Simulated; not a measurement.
# Si48C48Cu: the cost of one run

Program: an electronic-structure code, PAW, plane waves. These are calculated values, not measurements.

## Step 1: The starting cell

97 atoms (48 Si, 48 C, 1 Cu); a = 9.242 Å, b = 8.714 Å, c = 23.783 Å, α = 90.00°, β = 90.00°, γ = 90.00°. All atoms were shaken off their sites by about 0.02 Å along each axis. Defect site 1: (0.333, 0.500, 0.764). Starting moments add up to 1 μB.

Plan of the steps: (2) PBEsol relaxation at a 2×2×1 mesh, on 1 × NVIDIA H100 80GB HBM3 with 4 threads of AMD EPYC 7R13; (3) HSE06 single point at the Γ point alone, on 1 × NVIDIA H100 80GB HBM3 with 4 threads of AMD EPYC 7R13.

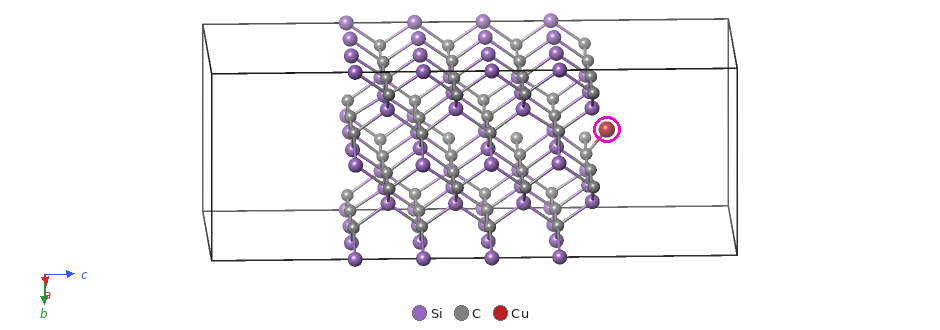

Start, viewed from the side, with c running across the picture; silicon purple, carbon grey, copper red. Rings mark the defect. Atoms on faces are repeated.

## Step 2: PBEsol relaxation in the fixed cell

The input, in.yaml:

```yaml
crystal:
  lattice:
    - [6.535280, -6.535280, 0.000000]
    - [0.000000, 0.000000, 8.713706]
    - [-16.816881, -16.816881, 0.000000]
  atoms:
    - { symbol: Si, position: [0.333980, 0.000996, 0.662271] }
    - { symbol: Si, position: [0.334364, 0.495803, 0.662241] }
    - { symbol: Si, position: [0.001129, 0.000279, 0.533226] }
    - { symbol: Si, position: [0.995145, 0.501541, 0.532558] }
    - { symbol: Si, position: [0.670090, 0.998719, 0.531852] }
    - { symbol: Si, position: [0.662317, 0.504289, 0.531574] }
    - { symbol: Si, position: [0.333986, 0.999142, 0.404593] }
    - { symbol: Si, position: [0.335781, 0.499301, 0.403132] }
    - { symbol: Si, position: [0.999082, 0.000434, 0.273050] }
    - { symbol: Si, position: [0.000887, 0.496922, 0.273979] }
    - { symbol: Si, position: [0.666931, 0.000136, 0.271369] }
    - { symbol: Si, position: [0.668970, 0.501899, 0.273643] }
    - { symbol: Si, position: [0.996040, 0.000485, 0.662368] }
    - { symbol: Si, position: [0.994255, 0.499401, 0.661063] }
    - { symbol: Si, position: [0.666633, 0.998292, 0.661447] }
    - { symbol: Si, position: [0.666318, 0.498219, 0.661808] }
    - { symbol: Si, position: [0.331834, 0.997373, 0.531910] }
    - { symbol: Si, position: [0.332664, 0.496585, 0.532313] }
    - { symbol: Si, position: [0.998788, 0.000587, 0.403081] }
    - { symbol: Si, position: [0.999180, 0.500320, 0.402037] }
    - { symbol: Si, position: [0.665267, 0.000645, 0.402389] }
    - { symbol: Si, position: [0.663976, 0.498097, 0.402415] }
    - { symbol: Si, position: [0.329345, 0.999409, 0.274567] }
    - { symbol: Si, position: [0.331140, 0.495776, 0.273679] }
    - { symbol: Si, position: [0.165757, 0.249769, 0.726605] }
    - { symbol: Si, position: [0.166421, 0.755744, 0.727843] }
    - { symbol: Si, position: [0.834621, 0.248204, 0.726591] }
    - { symbol: Si, position: [0.831178, 0.749381, 0.727115] }
    - { symbol: Si, position: [0.500098, 0.250447, 0.597976] }
    - { symbol: Si, position: [0.499357, 0.751282, 0.597773] }
    - { symbol: Si, position: [0.167481, 0.248937, 0.467870] }
    - { symbol: Si, position: [0.166048, 0.751188, 0.469364] }
    - { symbol: Si, position: [0.828635, 0.246010, 0.467510] }
    - { symbol: Si, position: [0.831760, 0.751894, 0.467041] }
    - { symbol: Si, position: [0.504711, 0.256204, 0.337260] }
    - { symbol: Si, position: [0.498015, 0.752923, 0.337962] }
    - { symbol: Si, position: [0.498639, 0.248799, 0.726969] }
    - { symbol: Si, position: [0.496715, 0.750436, 0.725813] }
    - { symbol: Si, position: [0.168122, 0.252857, 0.597436] }
    - { symbol: Si, position: [0.167930, 0.751200, 0.598290] }
    - { symbol: Si, position: [0.831018, 0.250998, 0.595536] }
    - { symbol: Si, position: [0.833734, 0.752001, 0.596558] }
    - { symbol: Si, position: [0.499362, 0.246878, 0.467880] }
    - { symbol: Si, position: [0.503472, 0.749851, 0.467203] }
    - { symbol: Si, position: [0.165934, 0.248872, 0.336164] }
    - { symbol: Si, position: [0.166234, 0.748874, 0.336441] }
    - { symbol: Si, position: [0.831688, 0.245921, 0.337068] }
    - { symbol: Si, position: [0.831778, 0.747557, 0.338333] }
    - { symbol: C, position: [0.002108, 0.123842, 0.726583] }
    - { symbol: C, position: [0.997662, 0.627045, 0.727435] }
    - { symbol: C, position: [0.666683, 0.124792, 0.727251] }
    - { symbol: C, position: [0.665967, 0.624374, 0.726685] }
    - { symbol: C, position: [0.332486, 0.126817, 0.597324] }
    - { symbol: C, position: [0.330788, 0.627635, 0.598007] }
    - { symbol: C, position: [0.999109, 0.126872, 0.466982] }
    - { symbol: C, position: [0.999283, 0.623545, 0.467880] }
    - { symbol: C, position: [0.663409, 0.124942, 0.466898] }
    - { symbol: C, position: [0.667327, 0.627529, 0.465236] }
    - { symbol: C, position: [0.335733, 0.122705, 0.337579] }
    - { symbol: C, position: [0.334685, 0.627037, 0.336472] }
    - { symbol: C, position: [0.332927, 0.128012, 0.727179] }
    - { symbol: C, position: [0.335241, 0.626149, 0.723910] }
    - { symbol: C, position: [0.000114, 0.125738, 0.596661] }
    - { symbol: C, position: [0.999013, 0.626026, 0.597180] }
    - { symbol: C, position: [0.669227, 0.123235, 0.597358] }
    - { symbol: C, position: [0.664132, 0.627724, 0.596898] }
    - { symbol: C, position: [0.332232, 0.121515, 0.468901] }
    - { symbol: C, position: [0.334623, 0.626792, 0.467225] }
    - { symbol: C, position: [0.999333, 0.122183, 0.337119] }
    - { symbol: C, position: [0.001557, 0.624521, 0.337815] }
    - { symbol: C, position: [0.666250, 0.121851, 0.338230] }
    - { symbol: C, position: [0.666820, 0.627832, 0.338560] }
    - { symbol: C, position: [0.164419, 0.374559, 0.663508] }
    - { symbol: C, position: [0.165856, 0.877388, 0.661382] }
    - { symbol: C, position: [0.834385, 0.371486, 0.663339] }
    - { symbol: C, position: [0.832369, 0.876411, 0.661808] }
    - { symbol: C, position: [0.498436, 0.375547, 0.533259] }
    - { symbol: C, position: [0.505249, 0.873842, 0.532512] }
    - { symbol: C, position: [0.167089, 0.376780, 0.400895] }
    - { symbol: C, position: [0.165762, 0.875437, 0.401066] }
    - { symbol: C, position: [0.834519, 0.378072, 0.403165] }
    - { symbol: C, position: [0.835940, 0.872268, 0.402749] }
    - { symbol: C, position: [0.497393, 0.370024, 0.272490] }
    - { symbol: C, position: [0.500501, 0.872168, 0.271871] }
    - { symbol: C, position: [0.500737, 0.375454, 0.661440] }
    - { symbol: C, position: [0.501636, 0.874224, 0.662525] }
    - { symbol: C, position: [0.167777, 0.376288, 0.531299] }
    - { symbol: C, position: [0.169310, 0.876222, 0.534109] }
    - { symbol: C, position: [0.830495, 0.375646, 0.533482] }
    - { symbol: C, position: [0.830773, 0.878632, 0.532405] }
    - { symbol: C, position: [0.501790, 0.379286, 0.403233] }
    - { symbol: C, position: [0.501571, 0.875887, 0.403031] }
    - { symbol: C, position: [0.166532, 0.371597, 0.272877] }
    - { symbol: C, position: [0.169059, 0.877250, 0.272212] }
    - { symbol: C, position: [0.832214, 0.370891, 0.274028] }
    - { symbol: C, position: [0.836654, 0.875347, 0.272633] }
    - { symbol: Cu, position: [0.330368, 0.496998, 0.763283], spin: 1 }
kpoints:
  mp_grid: { grid: [2, 2, 1] }
hamiltonian:
  xc: pbesol
magnetization:
  spin_polarized: true
scf:
  occupations: { method: fermi_dirac, width: 0.01 }
relax:
  f_tol: 0.03
  max_steps: 80
  escape_saddle: false
  adjacent_minimum: "off"
output:
  forces: true
  eigenvalues: true
  populations: true
```

Started as:

```sh
dft run in.yaml --threads 4 --pin off --max-ram 42750MiB --runs-dir r --events-out ev --progress --plain --backend cuda --devices 0, --max-vram 37GiB
```

What time and memory should one allow on 1 × NVIDIA H100 80GB HBM3 with 4 threads of AMD EPYC 7R13, shared host?

About 1.8 min, with a peak of 2.4 GiB on the host.
